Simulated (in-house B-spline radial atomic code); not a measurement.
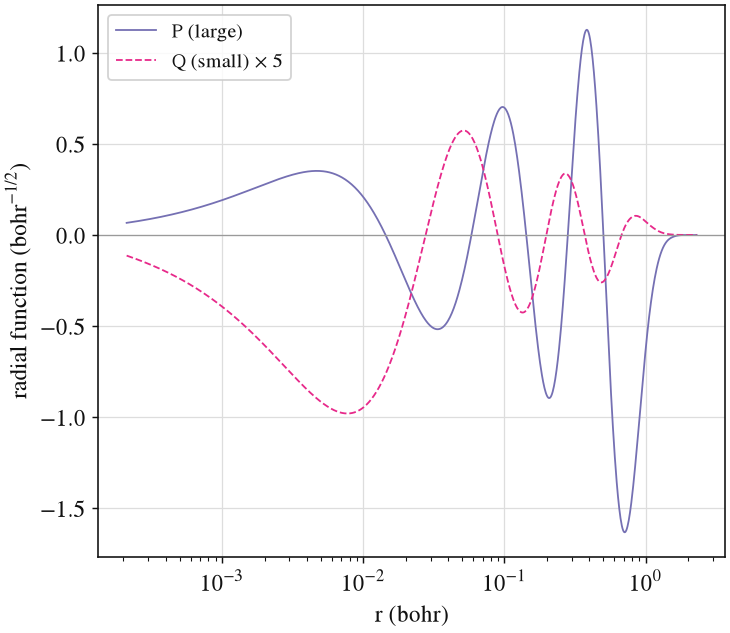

The americium ion Am⁶⁸⁺ in the configuration [Ne] 3s2 3p5 3d9 6s1 (3p1/2: 1, 3p3/2: 4, 3d3/2: 4, 3d5/2: 5). The calculation used an in-house B-spline radial code at this level: Dirac-Hartree-Fock, average of configuration, Fermi nucleus, basis-set limit.

The plot shows the large and small radial components of one occupied spinor.

> Which spinor (n, l, j) is it?

It is 6s1/2. The spinor has κ = −1: the large component has l = 0 and 5 radial nodes (r = 0.0144, 0.0584, 0.143, 0.281 and 0.503 bohr), the small one has l = 1. The small component carries 0.22 % of the norm; ⟨r⟩ = 0.658 bohr and the eigenvalue is −2138 eV. The nodes of P give n − l − 1 and its extent picks the shell; Q has as many nodes as P for κ < 0 and one more for κ > 0.

The calculation behind this needed 0.47 s of wall time on one thread (processor not recorded).
